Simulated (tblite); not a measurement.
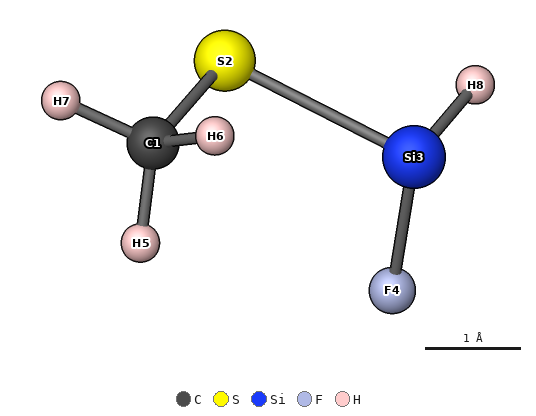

Figure 1. The structure as given in the input (ball-and-stick view, seen at a tilt; atoms are numbered from 1 in the order of the input).

# Md calculation of CH$_{4}$FSSi (charge −2)

The run: md calculation of CH$_{4}$FSSi, charge −2, multiplicity 2. Method and program: GFN1-xTB, U-SCC, ddCOSMO solvent (tblite 0.8.0).

The run did not end well. The geometry comes from this level: GFN2-xTB.

### Input file (script.py)
```python
import json
import numpy as np
from ase.io import read
from tblite.ase import TBLite
from ase.units import kcal, mol as mol_
from ase.units import Debye
from ase import units
from ase.md.velocitydistribution import MaxwellBoltzmannDistribution, Stationary, ZeroRotation
from ase.md.verlet import VelocityVerlet

mol = read("start.sdf")
start = mol.get_positions()

mol.calc = TBLite(
    method="GFN1-xTB",
    charge=-2,
    multiplicity=2,
    max_iterations=100,
    mixer_damping=0.1,
    spin_polarization=0.5,
    solvation=("ddX", 32.7, "cosmo"),
    verbosity=0,
)
MaxwellBoltzmannDistribution(mol, temperature_K=300, rng=np.random.default_rng(390))
Stationary(mol)
ZeroRotation(mol)
dyn = VelocityVerlet(mol, timestep=0.5 * units.fs, trajectory="md.traj", logfile="-", loginterval=10)
dyn.run(600)
print(f"Energy: {mol.get_potential_energy() / (kcal / mol_):.6f} kcal/mol")
print(f"Dipole: {np.linalg.norm(mol.get_dipole_moment()) / Debye:.4f} D")
print("Charges:", np.round(mol.get_charges(), 4))
print("Final positions (angstrom):")
for a in mol:
    print(f"{a.symbol:<2} {a.x:12.6f} {a.y:12.6f} {a.z:12.6f}")
json.dump(dict(energy=mol.get_potential_energy(), forces=mol.get_forces().tolist(), dipole=mol.get_dipole_moment().tolist(), charges=mol.get_charges().tolist(),
               symbols=mol.get_chemical_symbols(), start=start.tolist(), final=mol.positions.tolist()), open("results.json", "w"))
```

### File start.sdf
```

     RDKit          3D

  8  7  0  0  0  0  0  0  0  0999 V2000
    0.7389    1.0482   -0.4270 C   0  0  0  0  0  0  0  0  0  0  0  0
    0.5570    0.0590    1.0749 S   0  0  0  0  0  0  0  0  0  0  0  0
   -1.3475   -0.9169    0.3828 Si  0  0  0  0  0  3  0  0  0  0  0  0
   -0.7422   -2.2390   -0.4873 F   0  0  0  0  0  0  0  0  0  0  0  0
    0.9911    0.3951   -1.2636 H   0  0  0  0  0  0  0  0  0  0  0  0
   -0.1997    1.5609   -0.6435 H   0  0  0  0  0  0  0  0  0  0  0  0
    1.5414    1.7721   -0.2785 H   0  0  0  0  0  0  0  0  0  0  0  0
   -1.5390   -1.6793    1.6423 H   0  0  0  0  0  0  0  0  0  0  0  0
  2  1  1  0
  3  2  1  0
  4  3  1  0
  5  1  1  0
  6  1  1  0
  7  1  1  0
  8  3  1  0
M  CHG  1   3  -1
M  END
$$$$
```

Hardware: 1 thread of Arm Neoverse V1, 24 GiB of memory available, shared host.

Command:
```bash
python script.py
```

### Output
```
Time[ps]      Etot[eV]     Epot[eV]     Ekin[eV]    T[K]
tblite.exceptions.TBLiteRuntimeError: SCF not converged in 100 cycles

The above exception was the direct cause of the following exception:

ase.calculators.calculator.CalculationFailed: SCF not converged in 100 cycles
```

### Outcome

- outcome: not converged
- wall time: 1.8 s
- peak memory: 0.11 GiB

Settings chosen away from the usual ones: damping; epsilon; max_iter; solvent_model; spinpol. The run did not converge. Its last values are not results.
